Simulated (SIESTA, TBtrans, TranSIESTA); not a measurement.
# Green-function transport: 3 atomic layers of Ge(001) between CoSi2(001) leads (relaxed at zero bias, lead layers held), part 2 of 3

A study of how the conductance of 3 atomic layers of Ge(001) between CoSi2(001) leads (relaxed at zero bias, lead layers held) changes with the level of theory. The current runs along the third cell vector; the first and last atoms are layers of the leads.

SIESTA 5.4.2, TranSIESTA 5.4.2 and TBtrans 5.4.2; PBE, numerical atomic orbitals (DZP), PseudoDojo norm-conserving files converted to PSML; other levels are named step by step (the session's first sound run).

So far. Step 2 (Relaxation with the leads held): The path lists 10 of the run's 13 geometries, picked evenly, with step numbers rebuilt afterwards that can be off by one. From the first geometry to the last the energy changes by -1.27 eV. Step 3 (One principal layer of the lead): SIESTA lists orbital radii in bohr. The longest on the lead's atoms, 6.84 bohr, is 3.62 Å, so two such orbitals overlap up to 7.24 Å; the nearest atoms of layers two apart are 12.30 Å apart.

## (4) The junction at zero bias

This step: PBE, numerical atomic orbitals (DZP), PseudoDojo norm-conserving files converted to PSML; open system by non-equilibrium Green functions (TranSIESTA 5.4.2).

System of this step: 3 atomic layers of Ge(001) between CoSi2(001) leads as built, then relaxed. The cell holds 41 atoms: 12 Co, 26 Si and 3 Ge. Cell: a = 3.818 Å, b = 3.818 Å, c = 38.342 Å, α = 90.0°, β = 90.0°, γ = 90.0°. Regions: left electrode layer, 12 atoms (4 Co and 8 Si); scattering region, 17 atoms (4 Co, 10 Si and 3 Ge); right electrode layer, 12 atoms (4 Co and 8 Si). The structure's axis is c.

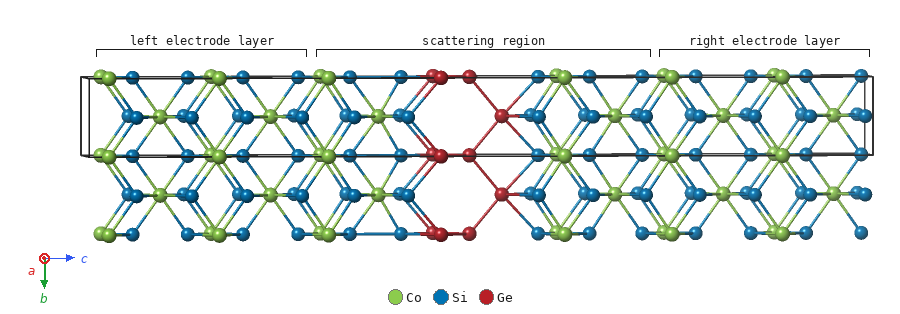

The cell of this step (cobalt green, silicon blue, germanium red). 1×2×1 cells are drawn. Some periodic images of atoms are drawn too.

The scattering region is made self-consistent with the leads attached; the density comes from a contour in the complex plane, and the charge is free to flow in or out.

The input, DEV.fdf:

```
SystemLabel DEV
NumberOfAtoms 41
NumberOfSpecies 3
%block ChemicalSpeciesLabel
  1 27 Co
  2 14 Si
  3 32 Ge
%endblock ChemicalSpeciesLabel
LatticeConstant 1.0 Ang
%block LatticeVectors
  3.818377 0.000000 0.000000
  0.000000 3.818377 0.000000
  0.000000 0.000000 38.342000
%endblock LatticeVectors
AtomicCoordinatesFormat Ang
%block AtomicCoordinatesAndAtomicSpecies
  0.000000 0.000000 0.675000 1
  1.909188 0.000000 2.025000 2
  0.000000 1.909188 2.025000 2
  1.909188 1.909188 3.375000 1
  1.909188 0.000000 4.725000 2
  0.000000 1.909188 4.725000 2
  0.000000 0.000000 6.075000 1
  1.909188 0.000000 7.425000 2
  0.000000 1.909188 7.425000 2
  1.909188 1.909188 8.775000 1
  1.909188 0.000000 10.125000 2
  0.000000 1.909188 10.125000 2
  -0.000000 -0.000000 11.422092 1
  1.909188 -0.000000 12.656108 2
  -0.000000 1.909188 12.679034 2
  1.909189 1.909189 14.043621 1
  1.909188 -0.000000 15.153031 2
  -0.000000 1.909188 15.305449 2
  -0.000001 -0.000000 16.914918 3
  1.909188 -0.000000 18.499307 3
  1.909187 1.909188 20.085656 3
  1.909189 -0.000000 21.861045 2
  -0.000001 1.909188 21.701229 2
  -0.000000 -0.000000 22.969974 1
  1.909189 -0.000000 24.378204 2
  0.000000 1.909188 24.352651 2
  1.909189 1.909188 25.618774 1
  1.909189 -0.000000 26.954309 2
  0.000000 1.909188 26.939335 2
  0.000000 0.000000 28.217000 1
  1.909188 0.000000 29.567000 2
  0.000000 1.909188 29.567000 2
  1.909188 1.909188 30.917000 1
  1.909188 0.000000 32.267000 2
  0.000000 1.909188 32.267000 2
  0.000000 0.000000 33.617000 1
  1.909188 0.000000 34.967000 2
  0.000000 1.909188 34.967000 2
  1.909188 1.909188 36.317000 1
  1.909188 0.000000 37.667000 2
  0.000000 1.909188 37.667000 2
%endblock AtomicCoordinatesAndAtomicSpecies
XC.Functional GGA
XC.Authors PBE
PAO.BasisSize DZP
PAO.EnergyShift 0.01 Ry
PAO.SplitNorm 0.15
Mesh.Cutoff 300 Ry
ElectronicTemperature 300 K
Spin non-polarized
MaxSCFIterations 200
SCF.MustConverge true
SCF.DM.Tolerance 0.002
SCF.H.Tolerance 0.03 eV
TS.SCF.DM.Tolerance 0.0001
TS.SCF.H.Tolerance 2.205e-04 Ry
SCF.Mixer.Method Pulay
SCF.Mixer.Weight 0.05
SCF.Mixer.History 10
WriteMullikenPop 1
%block kgrid.MonkhorstPack
  8 0 0 0.0
  0 8 0 0.0
  0 0 2 0.0
%endblock kgrid.MonkhorstPack
%block TS.Elecs
  Left
  Right
%endblock TS.Elecs
%block TS.Elec.Left
  HS ELEC.TSHS
  DM-init bulk
  chemical-potential Left
  semi-inf-direction -A3
  electrode-position 1
  bulk true
  Eta 0.0001 eV
  Out-of-core true
  tbt.Out-of-core false
%endblock TS.Elec.Left
%block TS.Elec.Right
  HS ELEC.TSHS
  DM-init bulk
  chemical-potential Right
  semi-inf-direction +A3
  electrode-position end -1
  bulk true
  Eta 0.0001 eV
  Out-of-core true
  tbt.Out-of-core false
%endblock TS.Elec.Right
%block TS.ChemPots
  Left
  Right
%endblock TS.ChemPots
%block TS.ChemPot.Left
  mu V/2
  contour.eq
    begin
      C-Left
      T-Left
    end
%endblock TS.ChemPot.Left
%block TS.Contour.C-Left
  part circle
  from -120.0 eV + V/2 to -10 kT + V/2
  points 40
  method g-legendre
%endblock TS.Contour.C-Left
%block TS.Contour.T-Left
  part tail
  from prev to inf
  points 10
  method g-fermi
%endblock TS.Contour.T-Left
%block TS.ChemPot.Right
  mu -V/2
  contour.eq
    begin
      C-Right
      T-Right
    end
%endblock TS.ChemPot.Right
%block TS.Contour.C-Right
  part circle
  from -120.0 eV - V/2 to -10 kT - V/2
  points 40
  method g-legendre
%endblock TS.Contour.C-Right
%block TS.Contour.T-Right
  part tail
  from prev to inf
  points 10
  method g-fermi
%endblock TS.Contour.T-Right
TS.Elecs.Neglect.Principal true
TS.Contours.Eq.Pole 2.5 eV
%block TS.Contours.nEq
  neq
%endblock TS.Contours.nEq
%block TS.Contour.nEq.neq
  part line
  from -|V|/2 - 5 kT to |V|/2 + 5 kT
  delta 0.02 eV
  method mid-rule
%endblock TS.Contour.nEq.neq
Diag.ParallelOverK true
SaveElectrostaticPotential true
DM.UseSaveDM true
SolutionMethod transiesta
TS.Voltage 0 eV
TS.SCF.dQ.Converge false
TS.Contours.nEq.Eta 0.005 eV
```

Started as:

```bash
$ OMP_NUM_THREADS=1 mpirun -n 4 siesta DEV.fdf > dzp.scf0.out
```

What it wrote:

```text
[set-up: chosen lines alone; mixer, timer, moment and ruler lines and repeats of a warning are left out throughout]
                           *  WELCOME TO SIESTA  *
reinit: Reading from file DEV.fdf
reinit: System Label: DEV
Semicore shell(s) with  8 electrons included in the valence for Co
Semicore shell(s) with 10 electrons included in the valence for Ge
# WARNING: This information might be incomplete!
siesta: System type = bulk
initatomlists: Number of atoms, orbitals, and projectors:     41   620   738
redata: Spin configuration                          = none
redata: Mesh Cutoff                                 =   300.0000 Ry
redata: Max. number of SCF Iter                     =      200
Total number of electrons:   350.000000
siesta: k-grid: Number of k-points = 77
Electrode: Left has very few k-points in the semi-infinite direction, at least 20 is recommended.
ts: Voltage                                         =    0.0000 Volts
ts: Electronic temperature                          =  300.000000 K
ts: Solution method                                 =    BTD
ts:           >> Electrodes <<
ts: >> Left
ts:   Semi-infinite direction for electrode         = negative wrt. E3
ts:   Chemical shift                                =    0.000000 eV
ts:   Electronic temperature                        =  300.000000 K
ts:   Bulk H, S in electrode region                 =    T
ts: >> Right
ts:   Semi-infinite direction for electrode         = positive wrt. E3
ts:   Chemical shift                                =    0.000000 eV
ts:   Electronic temperature                        =  300.000000 K
ts:   Bulk H, S in electrode region                 =    T
ts:            >> Residual contour <<
ts:    Number of poles                              =   16
ts:          >> Equilibrium contour <<
 Left principal cell is perfect!
 Right principal cell is perfect!
Attempting to read DM, EDM from TSDE file... Failed...
Attempting to read DM from file... Failed...
transiesta: Initialization run using siesta
InitMesh: MESH = 40 x 40 x 400 = 640000
InitMesh: Mesh cutoff (required, used) =   300.000   300.796 Ry
[...]
iscf     Eharris(eV)        E_KS(eV)     FreeEng(eV)     dDmax    Ef(eV) dHmax(eV)
   scf:    1   -59479.239211   -60049.389522   -60049.428440  1.630277 -3.510627 50.047923
   scf:    2   -60144.275591   -60142.510653   -60142.553018  0.265663 -4.268339 79.767787
   scf:    3   -60079.576264   -60173.621813   -60173.649418  0.129371 -3.979952 76.053139
   scf:    4   -60276.212079   -60238.785637   -60238.812630  0.089934 -4.519483 34.718653
   scf:    5   -60237.659000   -60241.436827   -60241.469618  0.018783 -4.670572 30.140940
   scf:    6   -60251.640030   -60250.522584   -60250.555747  0.026729 -4.820407  3.546135
   scf:    7   -60250.194037   -60250.642075   -60250.673757  0.014256 -4.859221  7.179153
   scf:    8   -60250.897491   -60251.028363   -60251.061074  0.023362 -4.832876  3.760798
   scf:    9   -60251.003914   -60251.087310   -60251.119457  0.006410 -4.840901  2.650020
   scf:   10   -60251.475237   -60251.295282   -60251.327279  0.021880 -4.834217  2.845811
   scf:   11   -60251.909008   -60251.631058   -60251.663402  0.041972 -4.818902  1.085195
   scf:   12   -60251.773554   -60251.737161   -60251.769994  0.031570 -4.820435  1.814166
   scf:   13   -60251.781528   -60251.772007   -60251.804753  0.010175 -4.822814  0.298426
   scf:   14   -60251.778807   -60251.775683   -60251.808446  0.003122 -4.820511  0.155666
   scf:   15   -60251.781816   -60251.779043   -60251.811785  0.004579 -4.817548  0.088529
   scf:   16   -60251.780458   -60251.779843   -60251.812585  0.002105 -4.816484  0.106765
   scf:   17   -60251.780293   -60251.780092   -60251.812831  0.000666 -4.816470  0.034209
   scf:   18   -60251.780382   -60251.780256   -60251.812996  0.000984 -4.815659  0.025718
SCF Convergence by DM+H criterion
max |DM_out - DM_in|         :     0.0009840996
max |H_out - H_in|      (eV) :     0.0257184606
SCF cycle converged after 18 iterations
[...]
*  WELCOME TO TRANSIESTA  *
[...]
transiesta: Initializing bulk DM in electrodes.
[...]
transiesta: Charge distribution, target =    350.00000
Total charge                  [Q]  :    350.09135
Device                        [D]  :    148.05839
Left                          [E1] :    98.11209
Left                 / device [C1] :     1.96214
Right                         [E2] :    98.11209
Right                / device [C2] :     1.95873
Other                         [O]  :      1.88791
Excess charge                [dQ]  :  9.13470E-02
ts-q:         D        E1        C1        E2        C2         dQ
ts-q:   150.409    98.112     2.207    98.112     2.079  0.281E+01
[...]
iscf     Eharris(eV)        E_KS(eV)     FreeEng(eV)     dDmax    Ef(eV) dHmax(eV)
ts-scf:    1   -71754.392637   -71844.417224   -71844.417224  0.595127 -4.815659 62.268729
ts-q:   513.564    98.112  -257.071    98.112  -499.956 -0.395E+03
ts-scf:    2  3506268.731074   702872.782365   702872.782365557.004573 -4.815659**********
ts-q:   352.494    98.112  -419.886    98.112     2.575 -0.217E+03
[... further lines left out ...]
ts-q:   148.501    98.112     1.696    98.112     1.659 -0.325E-01
ts-scf:   23   -71847.352764   -71847.300272   -71847.300272  0.008452 -4.815659  0.381415
ts-q:   148.513    98.112     1.705    98.112     1.667 -0.296E-02
ts-scf:   24   -71848.057192   -71847.677462   -71847.677462  0.005274 -4.815659  0.171140
ts-q:   148.505    98.112     1.707    98.112     1.664 -0.124E-01
ts-scf:   25   -71847.392546   -71847.536453   -71847.536453  0.003200 -4.815659  0.065838
ts-q:   148.505    98.112     1.708    98.112     1.664 -0.114E-01
ts-scf:   26   -71847.559786   -71847.548005   -71847.548005  0.001126 -4.815659  0.015725
ts-q:   148.504    98.112     1.709    98.112     1.663 -0.113E-01
ts-scf:   27   -71847.558509   -71847.553236   -71847.553236  0.000634 -4.815659  0.007090
ts-q:   148.503    98.112     1.710    98.112     1.663 -0.114E-01
ts-scf:   28   -71847.576770   -71847.565017   -71847.565017  0.000536 -4.815659  0.010254
ts-q:   148.503    98.112     1.710    98.112     1.664 -0.111E-01
ts-scf:   29   -71847.584079   -71847.574520   -71847.574520  0.000263 -4.815659  0.017456
ts-q:   148.503    98.112     1.710    98.112     1.664 -0.114E-01
ts-scf:   30   -71847.570164   -71847.572376   -71847.572376  0.000252 -4.815659  0.008787
ts-q:   148.502    98.112     1.710    98.112     1.664 -0.113E-01
ts-scf:   31   -71847.582471   -71847.577405   -71847.577405  0.000485 -4.815659  0.006588
ts-q:   148.502    98.112     1.710    98.112     1.664 -0.112E-01
ts-scf:   32   -71847.586171   -71847.581776   -71847.581776  0.000280 -4.815659  0.003181
ts-q:   148.502    98.112     1.710    98.112     1.664 -0.111E-01
ts-scf:   33   -71847.581071   -71847.581421   -71847.581421  0.000028 -4.815659  0.003426
ts-q:   148.502    98.112     1.710    98.112     1.664 -0.112E-01
ts-scf:   34   -71847.581180   -71847.581309   -71847.581309  0.000068 -4.815659  0.002520
SCF Convergence by DM+H criterion
max |DM_out - DM_in|         :     0.0000683947
max |H_out - H_in|      (eV) :     0.0025196816
     Q(TS) - Q(dev)          :    -0.0112070897
SCF cycle converged after 34 iterations
[...]
siesta: E_KS(eV) =           -60258.1280
[...]
Max    6.897403    constrained
[...]
Max    6.897403    constrained
[...]
transiesta: Charge distribution, target =    350.00000
Total charge                  [Q]  :    349.98879
Device                        [D]  :    148.50235
Left                          [E1] :    98.11209
Left                 / device [C1] :     1.71024
Right                         [E2] :    98.11209
Right                / device [C2] :     1.66411
Other                         [O]  :      1.88791
Excess charge                [dQ]  : -1.12071E-02
[...]
siesta: Final energy (eV):
siesta:  Band Struct. =   -9851.561815
siesta:       Kinetic =   28786.625673
siesta:       Hartree =   22511.823030
siesta:         Edftu =       0.000000
siesta:       Eso     =       0.000000
siesta:    Ext. field =       0.000000
siesta:         Exch. =  -11411.257414
siesta:         Corr. =    -666.049472
siesta:     Bulk bias =       0.000000
siesta:   Exch.-corr. =  -12077.306886
siesta:  Ion-electron =  -74397.917457
siesta:       Ion-ion =  -25081.352325
siesta:       Ekinion =       0.000000
siesta: D3 dispersion =       0.000000
siesta:         Total =  -60258.127965
ts:         E-dN  =       0.000000
ts:     Band Stru =   -4062.545140
ts:       Kinetic =   13324.989075
ts:      Ion-elec =  -70525.734203
ts:         Total =  -71847.581309
siesta:         Fermi =      -4.815659
[...]
WARNING: BASIS_ENTHALPY and BASIS_HARRIS_ENTHALPY files are deprecated. They will be removed in future releases.
[...]
Job completed
Job completed
```

The job ended after 21 min (4 MPI ranks of Arm Neoverse V1, shared host; peak memory 1.7 GiB).

This step gave:

```
orbitals                         : 620
excess charge of the open region : -0.0112 e
```

The open region is not held to a fixed charge; it ends 0.011 electron under neutrality, which is small.

## (5) T(E) at 0 V

This step: PBE, numerical atomic orbitals (DZP), PseudoDojo norm-conserving files converted to PSML; open system by non-equilibrium Green functions (TBtrans 5.4.2).

T(E) comes from the Green function of the saved Hamiltonian with both leads attached, energy by energy.

The input, TBT.fdf:

```
TS.Voltage 0 eV
%block TBT.k
  14 0 0 0.0
  0 14 0 0.0
  0 0 1 0.0
%endblock TBT.k
%block TBT.Contour.line
  from -0.62 eV to 0.62 eV
  delta 0.04 eV
  method mid-rule
%endblock TBT.Contour.line
TBT.T.Bulk true
TBT.DOS.Gf true
TBT.T.Eig 0
TBT.Elecs.Eta 0.0001 eV
%include DEV.fdf
```

Started as:

```bash
$ OMP_NUM_THREADS=1 mpirun -n 4 tbtrans TBT.fdf > dzp.tbt0.out
```

What it wrote:

```text
[set-up: chosen lines alone; mixer, timer, moment and ruler lines and repeats of a warning are left out throughout]
                           *  WELCOME TO TBtrans  *
reinit: Reading from file TBT.fdf
reinit: System Label: DEV
tbt: Number of transport k-points = 100
tbt: Electronic temperature (reference)             =  300.0000 K
tbt: No applied bias
tbt:           >> Electrodes <<
tbt: >> Left
tbt:   Chemical shift                               =    0.000000 eV
tbt:   Electronic temperature                       =  300.000000 K
tbt:   Electrode self-energy imaginary Eta          =  0.1000E-03 eV
tbt: >> Right
tbt:   Chemical shift                               =    0.000000 eV
tbt:   Electronic temperature                       =  300.000000 K
tbt:   Electrode self-energy imaginary Eta          =  0.1000E-03 eV
ts:              >> TBtrans contour <<
 Left principal cell is perfect!
 Right principal cell is perfect!
Region (17): [A]-device
  [ 13 -- 29 ]
  [ 1 -- 12 ]
  [ 13 -- 19 ]
  [ 30 -- 41 ]
  [ 21 -- 29 ]
Region (3): [TRI] device region
tbt: [memory] sum of electrode and sparse: 26.712 MB
tbt: Estimated file size of DEV.TBT.nc: 7.378 MB
[...]
Currents (ensure entire Fermi function window):
Left -> Right, V [V] / I [A]:  0.00000     V /  0.00000     A
Left -> Right, V [V] / P [W]:  0.00000     V /  0.00000     W
```

Run time: 6.7 min. Hardware: 4 MPI ranks; peak memory 0.29 GiB.

Numbers from this step:

```yaml
transmission_at_the_fermi_level: 0.4895
open_channels_of_the_lead: 1.545
conductance: 0.4879 G₀
conductance_per_area: 2.59e14 S/m²
```

One spin. Transmission against energy, zero at the Fermi level:

```tsv
energy (eV)	transmission
-0.600	0.501
-0.480	0.557
-0.360	0.573
-0.320	0.566
-0.200	0.539
-0.080	0.478
0.000	0.489
0.080	0.506
0.120	0.520
0.200	0.482
0.320	0.478
0.480	0.406
0.600	0.393
```

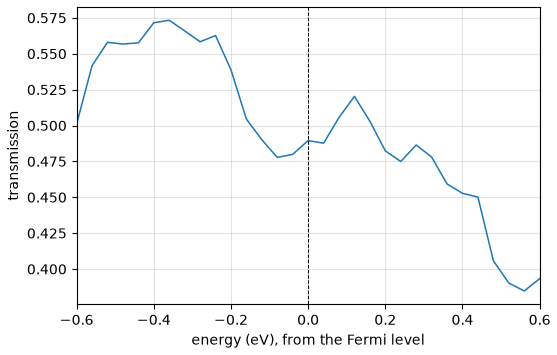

Transmission against energy.

At the mean Fermi level; k in fractions of b1, b2. Transmission by k, the first 40 of 100 rows:

```tsv
k1	k2	weight	t
-0.4286	0	0.0102	2.49e-5
-0.3571	0	0.0102	0.6083
-0.2857	0	0.0102	0.4594
-0.2143	0	0.0102	1.13
-0.1429	0	0.0102	1.847
-0.07143	0	0.0102	1.973
0	0	0.005102	1.959
0.5	0	0.005102	4.36e-4
-0.4286	0.07143	0.0102	0.01728
-0.3571	0.07143	0.0102	0.4955
-0.2857	0.07143	0.0102	0.801
-0.2143	0.07143	0.0102	1.206
-0.1429	0.07143	0.0102	1.463
-0.07143	0.07143	0.0102	1.875
0	0.07143	0.0102	1.988
0.07143	0.07143	0.0102	1.875
0.1429	0.07143	0.0102	1.463
0.2143	0.07143	0.0102	1.206
0.2857	0.07143	0.0102	0.801
0.3571	0.07143	0.0102	0.4955
0.4286	0.07143	0.0102	0.01728
0.5	0.07143	0.0102	4.95e-4
-0.4286	0.1429	0.0102	0.05643
-0.3571	0.1429	0.0102	0.01523
-0.2857	0.1429	0.0102	0.9211
-0.2143	0.1429	0.0102	1.233
-0.1429	0.1429	0.0102	1.425
-0.07143	0.1429	0.0102	1.406
0	0.1429	0.0102	1.758
0.07143	0.1429	0.0102	1.406
0.1429	0.1429	0.0102	1.425
0.2143	0.1429	0.0102	1.233
0.2857	0.1429	0.0102	0.9211
0.3571	0.1429	0.0102	0.01523
0.4286	0.1429	0.0102	0.05643
0.5	0.1429	0.0102	1.41e-10
-0.4286	0.2143	0.0102	4.65e-10
-0.3571	0.2143	0.0102	0.1168
-0.2857	0.2143	0.0102	0.2066
-0.2143	0.2143	0.0102	0.9168
```

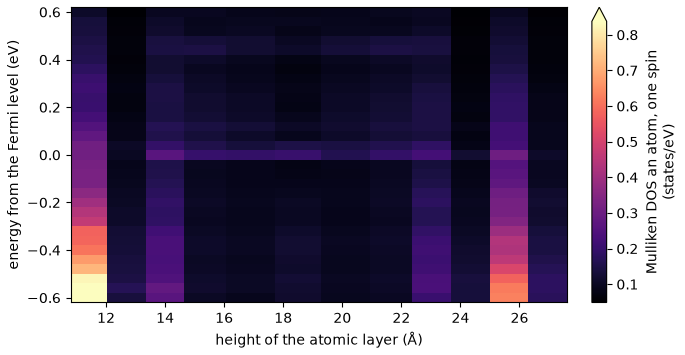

Mulliken DOS an atom, one spin over height of the atomic layer and energy from the Fermi level.

One spin. Open channels of the lead against energy, zero at the Fermi level:

```tsv
energy (eV)	open channels of the lead
-0.600	2.08
-0.520	2.24
-0.440	2.09
-0.400	1.95
-0.320	1.89
-0.240	1.69
-0.160	1.61
-0.120	1.51
-0.040	1.54
0.000	1.54
0.040	1.54
0.120	1.48
0.160	1.36
0.240	1.24
0.320	1.18
0.400	1.14
0.440	1.16
0.520	1.10
0.600	0.913
```

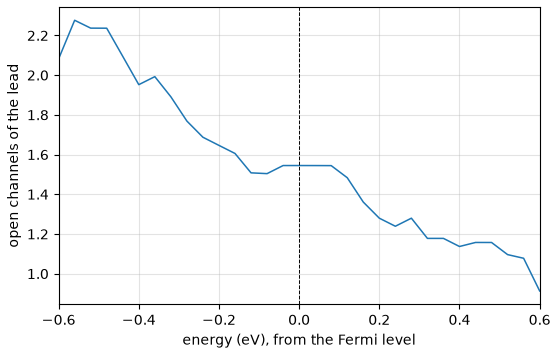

Open channels of the lead, plotted against energy.

One spin; device region. Table of density of states, device by energy, zero at the Fermi level; read off at these points:

```tsv
energy (eV)	density of states, device (states/eV)
-0.600	3.60
-0.560	3.87
-0.480	3.26
-0.320	2.81
-0.200	2.44
-0.080	2.05
0.000	3.10
0.080	2.10
0.200	1.91
0.320	1.72
0.440	1.90
0.480	1.79
0.600	1.34
```

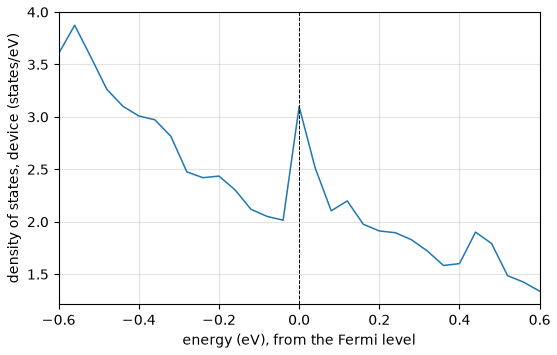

Density of states, device against energy.

The conductance is 0.488 G0. By hand: With G0 = 2e²/h = 77.48 µS, G = 0.488 × 77.48 µS = 37.8 µS, a resistance of 26.5 kΩ a cell. Per area that is a resistance of 0.00386 Ω µm², or 2.63 fΩ m² once the contact resistance of the lead's 1.539 channels (thermal mean) is taken off.

## (6) Self-consistent junction, 0 V, case periodic cell

This step: PBE, numerical atomic orbitals (DZP), PseudoDojo norm-conserving files converted to PSML; periodic run of the junction (SIESTA 5.4.2).

Changed here: periodic cell. A periodic run needs no contour and no self-energies in its cycle; at zero bias it agrees with the open one where the leads screen well.

Changes to DEV.fdf since step 4:

```diff
@@ -68,6 +68,4 @@
 SCF.MustConverge true
-SCF.DM.Tolerance 0.002
-SCF.H.Tolerance 0.03 eV
-TS.SCF.DM.Tolerance 0.0001
-TS.SCF.H.Tolerance 2.205e-04 Ry
+SCF.DM.Tolerance 0.0001
+SCF.H.Tolerance 0.001 eV
 SCF.Mixer.Method Pulay
@@ -165,5 +163,3 @@
 DM.UseSaveDM true
-SolutionMethod transiesta
-TS.Voltage 0 eV
-TS.SCF.dQ.Converge false
-TS.Contours.nEq.Eta 0.005 eV
+SolutionMethod diagon
+TS.HS.Save true
```

Started as:

```bash
$ OMP_NUM_THREADS=1 mpirun -n 4 siesta DEV.fdf > periodic.scf0.out
```

What it wrote:

```text
[...]
initatomlists: Number of atoms, orbitals, and projectors:     41   620   738
siesta: k-grid: Number of k-points = 77
Attempting to read DM from file... Failed...
InitMesh: MESH = 40 x 40 x 400 = 640000
[...]
iscf     Eharris(eV)        E_KS(eV)     FreeEng(eV)     dDmax    Ef(eV) dHmax(eV)
[...]
scf:   27   -60251.780322   -60251.780320   -60251.813098  0.000121 -4.519694  0.001215
   scf:   28   -60251.780321   -60251.780321   -60251.813098  0.000030 -4.519674  0.001331
   scf:   29   -60251.780321   -60251.780321   -60251.813099  0.000028 -4.519654  0.001167
   scf:   30   -60251.780321   -60251.780321   -60251.813099  0.000017 -4.519644  0.000816
[...]
SCF Convergence by DM+H criterion
max |DM_out - DM_in|         :     0.0000165891
max |H_out - H_in|      (eV) :     0.0008160939
SCF cycle converged after 30 iterations
siesta:         Total =  -60251.780321
siesta:         Fermi =      -4.519644
Job completed
```

Elapsed: 10 min, on 4 MPI ranks; peak memory 1.7 GiB.

Counted from each run's Fermi level, the end layer's on-site energies lie 0.059 eV from those of the bulk electrode, a step that scatters a little.

(Continued in part 3 of 3.)

[Logs are printed without paths, hosts, clocks, repeated set-up lines and the standing remarks that a program may print on its own settings, such as how far it seeks lower states.]

[Hosts, paths, dates, database ids (printed as entryN), source tags and the programs' standing remarks are cut or masked in the printed files.]

[The hand estimate by Mott's formula is printed only where it lies within 25 % of the full integral.]
